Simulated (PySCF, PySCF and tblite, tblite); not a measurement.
# C6H12: conformers and averaged spectra

Which conformers does C6H12 (`CC1CCCC1`) populate, and what do their averaged NMR parameters look like?

Programs: PySCF 2.14.0 with density-fitted response routines of our own, and tblite 0.8.0. All values are computed, except where a source is named. Atoms count from 0 throughout.

### Step 1. The starting structure

18 atoms, charge 0, multiplicity 1; geometry from: MMFF94s geometry.

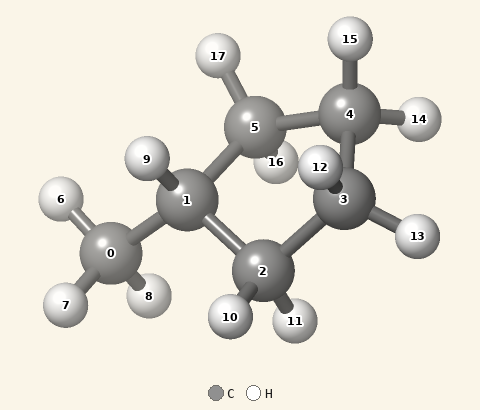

The starting geometry (carbon grey, hydrogen white), atoms numbered.

### Step 2. GFN2-xTB relaxation, conformer 1

Job settings and geometry (Å):

```
{"job": {"xc": "GFN2-xTB", "basis": "xTB", "kind": "relax"}, "charge": 0, "multiplicity": 1}
C      2.113800    -0.303400     0.307400
C      0.742400    -0.070500    -0.308200
C     -0.273900    -1.165500     0.017100
C     -1.607800    -0.536300    -0.398200
C     -1.459700     0.966900    -0.049700
C      0.043900     1.186100     0.222100
H      2.780000     0.527100     0.081300
H      2.557800    -1.216900    -0.083800
H      2.035000    -0.396100     1.389600
H      0.844600     0.005000    -1.397100
H     -0.071000    -2.104200    -0.506900
H     -0.263800    -1.361500     1.097100
H     -1.750600    -0.662700    -1.489900
H     -2.469900    -1.005700     0.110700
H     -2.060700     1.236400     0.839100
H     -1.810000     1.598500    -0.888600
H      0.225600     1.264400     1.301500
H      0.422300     2.098500    -0.248100
```

On the command line:

```console
> OMP_NUM_THREADS=1 python ens_run.py task.json out
```

One launch serves the whole session.

The log of the run:

```text
step      E/eV     max force
  0    -516.48476    0.534
  1    -516.49900    0.263
  2    -516.50563    0.195
  3    -516.50700    0.093
  4    -516.50759    0.049
  5    -516.50793    0.044
  6    -516.50821    0.036
  7    -516.50837    0.025
  8    -516.50846    0.020
  9    -516.50851    0.018
 10    -516.50854    0.017
 11    -516.50857    0.015
 12    -516.50861    0.015
 13    -516.50866    0.019
 14    -516.50871    0.017
 15    -516.50878    0.019
 16    -516.50885    0.020
 17    -516.50891    0.014
 18    -516.50895    0.013
 19    -516.50898    0.011
 20    -516.50901    0.014
 21    -516.50905    0.017
 22    -516.50910    0.018
 23    -516.50913    0.016
 24    -516.50916    0.016
 25    -516.50918    0.015
 26    -516.50922    0.015
 27    -516.50925    0.012
 28    -516.50928    0.012
 29    -516.50930    0.012
 30    -516.50932    0.010
 31    -516.50934    0.008
 32    -516.50934    0.005
 33    -516.50935    0.004
 34    -516.50935    0.005
 35    -516.50935    0.006
 36    -516.50936    0.003
```

The energy fell by 0.025 eV, and the atoms moved 0.02 Å (root mean square).

GFN2-xTB relaxation, conformer 2:

Job settings and geometry (Å):

```
{"job": {"xc": "GFN2-xTB", "basis": "xTB", "kind": "relax"}, "charge": 0, "multiplicity": 1}
C      1.770200    -0.191500    -0.581100
C      0.797000     0.371800     0.460200
C     -0.239700     1.290300    -0.134600
C     -1.341700     0.373300    -0.670100
C     -1.218200    -0.932700     0.145500
C     -0.061200    -0.724700     1.103700
H      1.240400    -0.726200    -1.380000
H      2.481600    -0.874400    -0.114500
H      2.337000     0.619400    -1.043600
H      1.383800     0.891900     1.236300
H     -0.670400     1.935600     0.644300
H      0.146600     1.941900    -0.920100
H     -2.337200     0.819000    -0.542000
H     -1.187500     0.160700    -1.730700
H     -1.010700    -1.758600    -0.536700
H     -2.145100    -1.167500     0.685000
H      0.494800    -1.647900     1.298900
H     -0.448500    -0.374100     2.067900
```

The log of the run:

```text
step      E/eV     max force
  0    -516.46006    0.893
  1    -516.48194    0.162
  2    -516.48456    0.116
  3    -516.48745    0.087
  4    -516.48877    0.091
  5    -516.48995    0.077
  6    -516.49040    0.061
  7    -516.49073    0.040
  8    -516.49073    0.040
  9    -516.49084    0.036
 10    -516.49100    0.028
 11    -516.49108    0.028
 12    -516.49124    0.029
 13    -516.49136    0.029
 14    -516.49152    0.033
 15    -516.49168    0.028
 16    -516.49183    0.029
 17    -516.49191    0.021
 18    -516.49196    0.014
 19    -516.49200    0.014
 20    -516.49204    0.012
 21    -516.49206    0.010
 22    -516.49208    0.010
 23    -516.49209    0.011
 24    -516.49211    0.010
 25    -516.49213    0.010
 26    -516.49214    0.009
 27    -516.49216    0.007
 28    -516.49217    0.010
 29    -516.49219    0.009
 30    -516.49220    0.009
 31    -516.49222    0.011
 32    -516.49224    0.009
 33    -516.49227    0.013
 34    -516.49229    0.013
 35    -516.49231    0.011
 36    -516.49232    0.009
 37    -516.49234    0.009
 38    -516.49235    0.007
 39    -516.49236    0.006
 40    -516.49236    0.003
```

Gain 0.032 eV; displacement 0.03 Å root mean square.

### Step 3. Shieldings, conformer 1: wB97X-D/pcSseg-1

Job settings and geometry (Å):

```
{"job": {"xc": "wB97X-D", "basis": "pcSseg-1", "kind": "nmr", "pop": true}, "charge": 0, "multiplicity": 1}
C      2.109343    -0.303729     0.320620
C      0.744389    -0.068846    -0.308365
C     -0.274014    -1.166444     0.000351
C     -1.608408    -0.532107    -0.388053
C     -1.456676     0.962100    -0.049498
C      0.041586     1.189374     0.212062
H      2.779286     0.524425     0.099472
H      2.554495    -1.218462    -0.064938
H      2.020286    -0.394539     1.401462
H      0.859567     0.008277    -1.394743
H     -0.077418    -2.089045    -0.544434
H     -0.256323    -1.387152     1.069332
H     -1.774288    -0.658178    -1.458960
H     -2.447939    -0.988031     0.135194
H     -2.044751     1.226228     0.829088
H     -1.808182     1.579452    -0.875943
H      0.226677     1.283302     1.283495
H      0.410449     2.093472    -0.270735
```

The log of the run:

```text
coarse grid: 13960 points
cycle   1  E = -235.6989036320  dE =  8.711e-01  |g| = 2.619e-01  |ddm| = 3.557e+00
cycle   2  E = -235.7113210078  dE = -1.242e-02  |g| = 1.812e-01  |ddm| = 3.749e-01
cycle   3  E = -235.7194138501  dE = -8.093e-03  |g| = 2.931e-02  |ddm| = 1.628e-01
cycle   4  E = -235.7196297651  dE = -2.159e-04  |g| = 9.595e-03  |ddm| = 3.526e-02
cycle   5  E = -235.7196506974  dE = -2.093e-05  |g| = 1.723e-03  |ddm| = 9.121e-03
cycle   6  E = -235.7196514979  dE = -8.005e-07  |g| = 2.671e-04  |ddm| = 2.357e-03
final grid: 131712 points
cycle   7  E = -235.7618323351  dE = -2.330e-04  |g| = 4.083e-03  |ddm| = 5.132e-02
cycle   8  E = -235.7618365581  dE = -4.223e-06  |g| = 2.726e-03  |ddm| = 1.067e-02
cycle   9  E = -235.7618382345  dE = -1.676e-06  |g| = 5.423e-04  |ddm| = 2.472e-03
cycle  10  E = -235.7618383428  dE = -1.083e-07  |g| = 1.431e-04  |ddm| = 1.290e-03
cycle  11  E = -235.7618383481  dE = -5.291e-09  |g| = 4.136e-05  |ddm| = 1.988e-04
cycle  12  E = -235.7618383486  dE = -5.490e-10  |g| = 6.128e-06  |ddm| = 7.927e-05
converged SCF energy = -235.7618383486

GIAO shielding tensors (ppm)
atom      isotropic    diamagn.    paramagn.     s11        s22        s33       span
  0 C      165.156     244.765     -79.609    147.572    160.942    186.953     39.381
  1 C      147.565     247.648    -100.083    125.258    154.191    163.244     37.986
  2 C      147.757     248.372    -100.615    122.362    150.186    170.722     48.360
  3 C      158.617     247.552     -88.935    130.105    170.091    175.656     45.551
  4 C      161.263     247.331     -86.068    129.799    175.968    178.022     48.224
  5 C      150.201     248.246     -98.044    120.816    153.635    176.153     55.337
  6 H       30.513      29.087       1.426     25.793     28.085     37.661     11.868
  7 H       30.505      29.118       1.388     25.794     28.053     37.669     11.875
  8 H       31.231      30.126       1.105     27.476     29.404     36.814      9.339
  9 H       30.250      32.923      -2.673     26.763     28.503     35.483      8.720
 10 H       30.152      31.391      -1.240     25.645     28.222     36.588     10.943
 11 H       30.921      32.288      -1.368     26.550     30.022     36.190      9.640
 12 H       30.231      30.713      -0.481     25.220     28.209     37.265     12.044
 13 H       30.082      29.813       0.269     25.283     27.615     37.348     12.065
 14 H       30.102      30.085       0.017     25.005     28.058     37.244     12.239
 15 H       30.095      30.086       0.009     24.885     28.082     37.318     12.432
 16 H       30.810      32.189      -1.379     25.851     30.353     36.226     10.375
 17 H       30.027      31.280      -1.253     25.406     28.341     36.334     10.928
```

It took 16 s on 1 thread of Intel Xeon 6975P-C, shared host; peak memory 0.76 GiB.

Key values: HOMO -10.66 eV, LUMO 3.20 eV; dipole 0.08 D.

### Step 4. Single-point energy, conformer 1: B3LYP/def2-SVP

Changed since step 3:

```diff
@@ -1,2 +1,2 @@
-{"job": {"xc": "wB97X-D", "basis": "pcSseg-1", "kind": "nmr", "pop": true}, "charge": 0, "multiplicity": 1}
+{"job": {"xc": "B3LYP", "basis": "def2-SVP", "kind": "sp"}, "charge": 0, "multiplicity": 1}
 C      2.109343    -0.303729     0.320620
```

The log of the run:

```text
coarse grid: 13960 points
cycle   1  E = -235.5889432829  dE =  4.720e-01  |g| = 4.510e-01  |ddm| = 4.232e+00
cycle   2  E = -235.5608210515  dE =  2.812e-02  |g| = 5.696e-01  |ddm| = 1.258e+00
cycle   3  E = -235.6490300668  dE = -8.821e-02  |g| = 4.364e-02  |ddm| = 7.227e-01
cycle   4  E = -235.6493773057  dE = -3.472e-04  |g| = 1.985e-02  |ddm| = 7.472e-02
cycle   5  E = -235.6494673902  dE = -9.008e-05  |g| = 5.040e-03  |ddm| = 2.304e-02
cycle   6  E = -235.6494736912  dE = -6.301e-06  |g| = 4.116e-04  |ddm| = 6.412e-03
final grid: 131712 points
cycle   7  E = -235.7001772642  dE = -5.113e-05  |g| = 6.279e-03  |ddm| = 4.180e-02
cycle   8  E = -235.7001707282  dE =  6.536e-06  |g| = 8.051e-03  |ddm| = 1.593e-02
cycle   9  E = -235.7001879253  dE = -1.720e-05  |g| = 4.149e-04  |ddm| = 9.303e-03
cycle  10  E = -235.7001879600  dE = -3.472e-08  |g| = 1.744e-04  |ddm| = 6.736e-04
cycle  11  E = -235.7001879673  dE = -7.286e-09  |g| = 2.798e-05  |ddm| = 1.796e-04
cycle  12  E = -235.7001879675  dE = -1.959e-10  |g| = 3.430e-06  |ddm| = 4.526e-05
converged SCF energy = -235.7001879675
```

Run time: 4.8 s. Hardware: 1 thread of Intel Xeon 6975P-C, shared host; peak memory 0.57 GiB.

Key values: HOMO -8.47 eV, LUMO 1.36 eV; dipole 0.08 D.

### Step 5. Shieldings, conformer 2: wB97X-D/pcSseg-1

Job settings and geometry (Å):

```
{"job": {"xc": "wB97X-D", "basis": "pcSseg-1", "kind": "nmr", "pop": false}, "charge": 0, "multiplicity": 1}
C      1.746543    -0.190653    -0.580879
C      0.804266     0.372493     0.478282
C     -0.249291     1.301499    -0.129901
C     -1.335810     0.365513    -0.673800
C     -1.211512    -0.941007     0.132517
C     -0.056151    -0.720583     1.116980
H      1.190518    -0.718384    -1.350605
H      2.453436    -0.884160    -0.129724
H      2.310238     0.611882    -1.052376
H      1.400460     0.894658     1.232417
H     -0.663710     1.938854     0.652970
H      0.164826     1.944496    -0.905554
H     -2.325018     0.810057    -0.569316
H     -1.175017     0.175017    -1.735020
H     -0.990080    -1.778030    -0.529872
H     -2.135643    -1.177756     0.658804
H      0.506665    -1.634940     1.301081
H     -0.443480    -0.362635     2.072338
```

The log of the run:

```text
coarse grid: 13960 points
cycle   1  E = -235.6972955921  dE =  8.738e-01  |g| = 2.651e-01  |ddm| = 3.539e+00
cycle   2  E = -235.7093120620  dE = -1.202e-02  |g| = 1.906e-01  |ddm| = 3.743e-01
cycle   3  E = -235.7181445843  dE = -8.833e-03  |g| = 3.090e-02  |ddm| = 1.697e-01
cycle   4  E = -235.7183855235  dE = -2.409e-04  |g| = 8.619e-03  |ddm| = 3.570e-02
cycle   5  E = -235.7184021650  dE = -1.664e-05  |g| = 1.945e-03  |ddm| = 8.918e-03
cycle   6  E = -235.7184031358  dE = -9.708e-07  |g| = 3.106e-04  |ddm| = 2.398e-03
final grid: 131712 points
cycle   7  E = -235.7605454532  dE = -2.270e-04  |g| = 4.193e-03  |ddm| = 5.096e-02
cycle   8  E = -235.7605495161  dE = -4.063e-06  |g| = 2.921e-03  |ddm| = 1.045e-02
cycle   9  E = -235.7605514180  dE = -1.902e-06  |g| = 5.574e-04  |ddm| = 2.547e-03
cycle  10  E = -235.7605515310  dE = -1.130e-07  |g| = 9.471e-05  |ddm| = 1.272e-03
cycle  11  E = -235.7605515335  dE = -2.519e-09  |g| = 3.891e-05  |ddm| = 1.814e-04
cycle  12  E = -235.7605515339  dE = -4.129e-10  |g| = 9.162e-06  |ddm| = 5.814e-05
converged SCF energy = -235.7605515339

GIAO shielding tensors (ppm)
atom      isotropic    diamagn.    paramagn.     s11        s22        s33       span
  0 C      165.887     247.580     -81.694    140.671    169.554    187.435     46.764
  1 C      149.545     246.808     -97.263    128.440    157.784    162.411     33.971
  2 C      151.142     247.597     -96.454    125.262    153.954    174.212     48.950
  3 C      162.963     247.122     -84.159    131.396    174.640    182.854     51.458
  4 C      162.971     247.120     -84.149    131.412    174.668    182.833     51.421
  5 C      151.149     247.598     -96.450    125.270    153.958    174.218     48.949
  6 H       30.931      31.250      -0.319     26.248     30.810     35.735      9.487
  7 H       30.965      30.072       0.893     26.239     28.391     38.265     12.025
  8 H       30.967      30.071       0.896     26.240     28.392     38.269     12.029
  9 H       29.813      31.969      -2.156     25.532     27.304     36.602     11.070
 10 H       30.216      31.352      -1.135     25.122     28.053     37.474     12.352
 11 H       30.449      31.260      -0.811     26.268     28.171     36.907     10.639
 12 H       30.109      29.795       0.313     24.861     27.885     37.580     12.719
 13 H       30.083      30.646      -0.564     25.856     27.528     36.863     11.007
 14 H       30.082      30.642      -0.561     25.852     27.528     36.865     11.014
 15 H       30.109      29.797       0.312     24.859     27.888     37.580     12.721
 16 H       30.447      31.259      -0.812     26.265     28.172     36.904     10.639
 17 H       30.215      31.350      -1.135     25.118     28.052     37.476     12.358
```

Wall time 15 s (1 thread of Intel Xeon 6975P-C, shared host); peak memory 0.79 GiB.

In short: HOMO -10.57 eV, LUMO 3.09 eV; dipole 0.07 D.

### Step 6. Single-point energy, conformer 2: B3LYP/def2-SVP

Changed since step 5:

```diff
@@ -1,2 +1,2 @@
-{"job": {"xc": "wB97X-D", "basis": "pcSseg-1", "kind": "nmr", "pop": false}, "charge": 0, "multiplicity": 1}
+{"job": {"xc": "B3LYP", "basis": "def2-SVP", "kind": "sp"}, "charge": 0, "multiplicity": 1}
 C      1.746543    -0.190653    -0.580879
```

The log of the run:

```text
coarse grid: 13960 points
cycle   1  E = -235.5860530441  dE =  4.730e-01  |g| = 4.541e-01  |ddm| = 4.206e+00
cycle   2  E = -235.5524876092  dE =  3.357e-02  |g| = 5.915e-01  |ddm| = 1.252e+00
cycle   3  E = -235.6464682714  dE = -9.398e-02  |g| = 4.534e-02  |ddm| = 7.274e-01
cycle   4  E = -235.6468692707  dE = -4.010e-04  |g| = 1.667e-02  |ddm| = 7.872e-02
cycle   5  E = -235.6469279829  dE = -5.871e-05  |g| = 5.996e-03  |ddm| = 2.147e-02
cycle   6  E = -235.6469368142  dE = -8.831e-06  |g| = 5.361e-04  |ddm| = 7.007e-03
final grid: 131712 points
cycle   7  E = -235.6981487239  dE = -5.299e-05  |g| = 6.560e-03  |ddm| = 4.301e-02
cycle   8  E = -235.6981406986  dE =  8.025e-06  |g| = 8.644e-03  |ddm| = 1.642e-02
cycle   9  E = -235.6981603294  dE = -1.963e-05  |g| = 4.389e-04  |ddm| = 9.730e-03
cycle  10  E = -235.6981603699  dE = -4.049e-08  |g| = 1.536e-04  |ddm| = 8.112e-04
cycle  11  E = -235.6981603752  dE = -5.270e-09  |g| = 4.377e-05  |ddm| = 1.709e-04
cycle  12  E = -235.6981603756  dE = -4.672e-10  |g| = 6.429e-06  |ddm| = 6.271e-05
converged SCF energy = -235.6981603756
```

Wall time 5 s (1 thread of Intel Xeon 6975P-C, shared host); peak memory 0.57 GiB.

This run: HOMO -8.39 eV, LUMO 1.23 eV; dipole 0.05 D.

### Step 7. Boltzmann average: properties at wB97X-D/pcSseg-1

Job settings and geometry (Å):

```
{"job": {"study": "conf", "smiles": "CC1CCCC1", "search": {"seed": 3060, "n_embed": 60, "ff_keep": 14, "window": 3.0, "nmax": 10, "temps": [200, 250, 298.15, 350, 400], "t_ref": 298.15, "order": 0.002}, "level": {"nmr": {"xc": "wB97X-D", "basis": "pcSseg-1"}, "sp": {"xc": "B3LYP", "basis": "def2-SVP"}}, "kind": "conf"}, "charge": 0, "multiplicity": 1}
C      2.109343    -0.303729     0.320620
C      0.744389    -0.068846    -0.308365
C     -0.274014    -1.166444     0.000351
C     -1.608408    -0.532107    -0.388053
C     -1.456676     0.962100    -0.049498
C      0.041586     1.189374     0.212062
H      2.779286     0.524425     0.099472
H      2.554495    -1.218462    -0.064938
H      2.020286    -0.394539     1.401462
H      0.859567     0.008277    -1.394743
H     -0.077418    -2.089045    -0.544434
H     -0.256323    -1.387152     1.069332
H     -1.774288    -0.658178    -1.458960
H     -2.447939    -0.988031     0.135194
H     -2.044751     1.226228     0.829088
H     -1.808182     1.579452    -0.875943
H      0.226677     1.283302     1.283495
H      0.410449     2.093472    -0.270735
```

The log of the run:

```text
conformer  sym    E(xTB)   E(DFT)   G(298.15 K)  weight  dipole/D
    1     C1      0.000    0.000    0.000   0.9568    0.081
    2     Cs      0.392    0.765    1.836   0.0432    0.054

mean shielding (ppm) by class
class atoms           200 K      250 K   298.15 K      350 K      400 K
  0 C  0            165.171     165.18    165.187    165.195    165.201
  1 C  1            147.606    147.629     147.65     147.67    147.687
  2 C  2,5          149.025     149.05    149.073    149.094    149.113
  3 C  3,4          160.004    160.039    160.071    160.101    160.127
  4 H  6,7,8         30.754     30.757     30.759     30.761     30.763
  5 H  9             30.241     30.236     30.231     30.227     30.223
  6 H  10,17         30.092     30.094     30.095     30.096     30.097
  7 H  11,16         30.856     30.852     30.847     30.843     30.839
  8 H  12,15         30.162     30.162     30.161      30.16      30.16
  9 H  13,14         30.092     30.092     30.092     30.092     30.092
```

The search (ETKDG and KDG, MMFF94s, GFN2-xTB) embedded 60 structures, kept 2 distinct ones after the force field and 2 after xTB; 2 were carried on (window 3.0 kcal/mol at the search's own energies). Energies: B3LYP/def2-SVP with D3(BJ).

The conformers at 298 K:

| no. | group | mirror pair | ΔE xTB | ΔE DFT | ΔG | weight (%) | μ (D) | A, B, C (GHz) |
| --- | --- | --- | --- | --- | --- | --- | --- | --- |
| 1 | C1 | yes | 0.00 | 0.00 | 0.00 | 95.7 | 0.08 | 6.29, 2.98, 2.25 |
| 2 | Cs | no | 0.39 | 0.77 | 1.84 | 4.3 | 0.05 | 4.95, 3.45, 2.80 |

Energies in kcal/mol. ΔG holds xTB vibrations and rotation, symmetry numbers and mirror pairs.

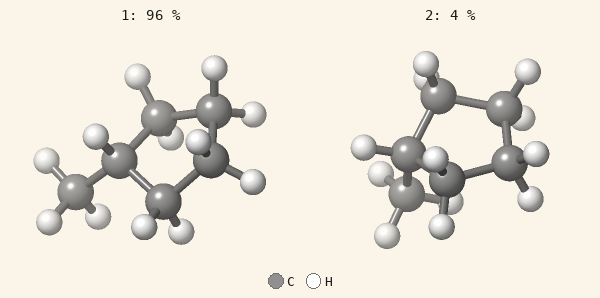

The conformers with their weights.

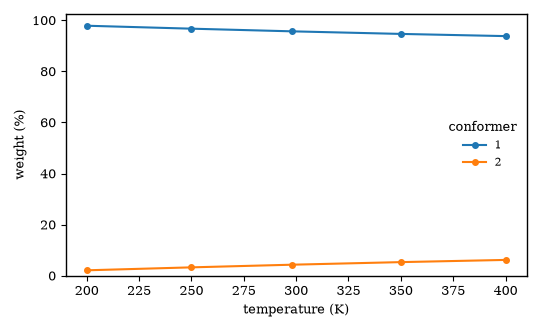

Weights against temperature.

How the weights hang on the way they are made:

| scheme | 1 | 2 | mean μ (D) |
| --- | --- | --- | --- |
| DFT free energy | 96 | 4 | 0.08 |
| DFT energy, symmetry counted | 88 | 12 | 0.08 |
| DFT energy alone | 78 | 22 | 0.07 |
| xTB energy, symmetry counted | 79 | 21 | 0.07 |
| xTB free energy | 92 | 8 | 0.08 |
| lowest conformer only | 100 | 0 | 0.08 |
| equal weights | 50 | 50 | 0.07 |
| conformers found from three starts alone | 100 | 0 | 0.08 |

Shifts against references run at the same level (1H TMS 31.83, 13C TMS 187.1 ppm of shielding), by class of atoms, at 298 K:

| atoms | environment | no. 1 | no. 2 | average |
| --- | --- | --- | --- | --- |
| C1 | sp3 CH in a ring | 39.5 | 37.5 | 39.4 |
| C2, C5 | sp3 CH2 in a ring | 38.1 | 35.9 | 38.0 |
| C3, C4 | sp3 CH2 in a ring | 27.1 | 24.1 | 27.0 |
| C0 | methyl carbon | 21.9 | 21.2 | 21.9 |
| H13, H14 | hydrogen on an sp3 CH2 in a ring | 1.74 | 1.75 | 1.74 |
| H10, H17 | hydrogen on an sp3 CH2 in a ring | 1.74 | 1.62 | 1.74 |
| H12, H15 | hydrogen on an sp3 CH2 in a ring | 1.67 | 1.72 | 1.67 |
| H9 | hydrogen on an sp3 CH in a ring | 1.58 | 2.02 | 1.60 |
| H6, H7, H8 | hydrogen on a methyl carbon | 1.08 | 0.88 | 1.07 |
| H11, H16 | hydrogen on an sp3 CH2 in a ring | 0.97 | 1.38 | 0.98 |

Effective distances for nuclear Overhauser effects, ⟨r⁻⁶⟩^(−1/6) over all pairs of two classes (Å): H12···H13 1.96; H10···H11 1.98; H9···H10 2.43; H6···H9 2.60; H11···H13 2.60; H10···H12 2.64; H6···H11 2.81; H9···H12 2.90.

(Continued in part 2 of 2.)
